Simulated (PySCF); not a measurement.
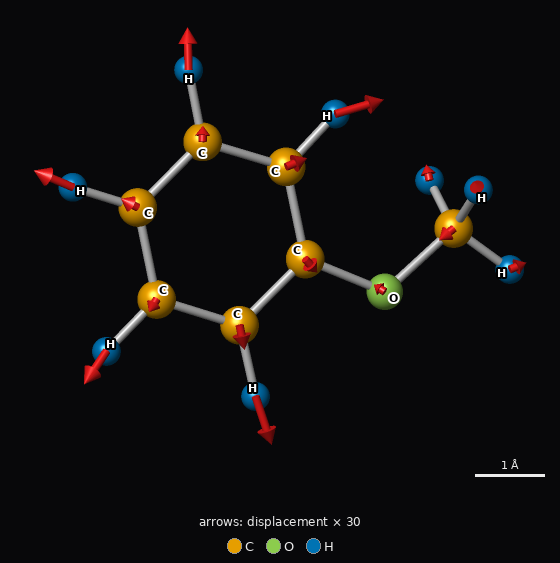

A relaxation of C7H8O. The starting structure is drawn; red arrows show the displacements, 30 times their true length. The two geometries are superimposed by the best rigid fit.

The picture is a ball-and-stick view, seen at a tilt.

The start comes from GFN2-xTB.

These are results of PySCF 2.14.0, density-fitted response routines, PBE0-D3(BJ)/def2-SVP geometry optimisation, gas phase, not measurements. 

Q: Atoms of which element are displaced furthest, and by how much?

A: Hydrogen: up to 0.026 Å, against 0.013 Å for carbon.

Q: Describe the change and its energy.

A: The largest moves after the best rigid fit, 0.026 Å, are those of H atoms. Largest moves by element: H 0.026 Å, C 0.013 Å, O 0.007 Å. Among the contacts that change: C–O 1.364 → 1.349 Å, C–H 1.079 → 1.092 Å, C–C 1.390 → 1.400 Å, C–H 1.095 → 1.105 Å. The energy falls by 0.039 eV in 2 geometry steps. The largest force component goes from 0.67 to 0.02 eV/Å.

The PBE0-D3(BJ)/def2-SVP geometry optimisation behind this (16 atoms in its input) took 28 s of wall time on one thread (processor not recorded).
